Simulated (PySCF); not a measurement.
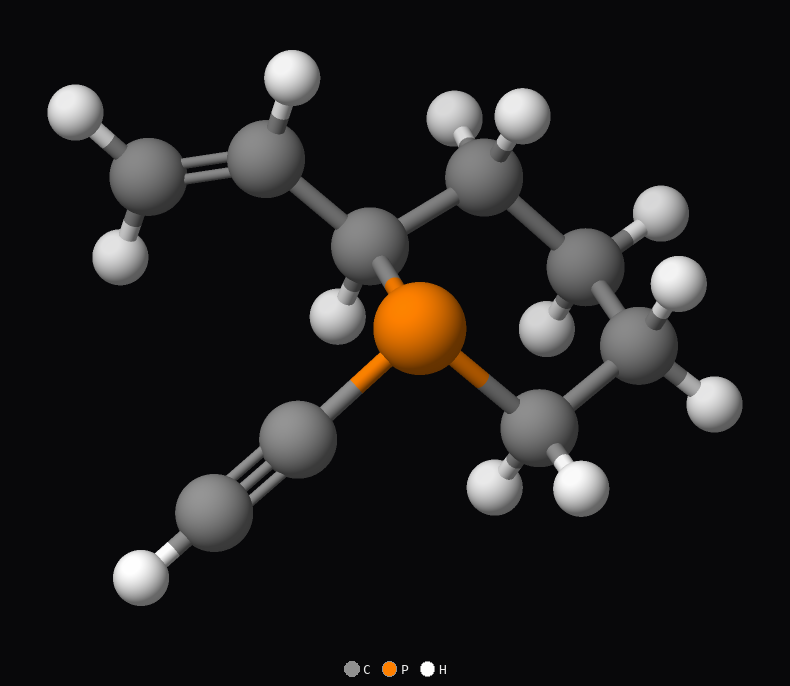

The geometry was computed by an optimisation with GFN2-xTB. No frequency run is at hand to confirm it as a minimum. Method: PBE0/pcSseg-1, gas phase (PySCF 2.14.0).

Q: Give the dipole moment at this level.

A: 1.54 D.

Q: Give the HOMO–LUMO gap at this level.

A: 6.81 eV.

Q: What is the HOMO energy (Kohn–Sham orbital)?

A: −6.72 eV.

The geometry is semi-empirical. Around P such bond lengths and angles can be off by a tenth of an ångström or more and by several degrees, and values that hang on the shape move with them.

The PBE0/pcSseg-1 NMR shielding run behind this (23 atoms in its input) needed 60 s (wall time) on one thread (processor not recorded).
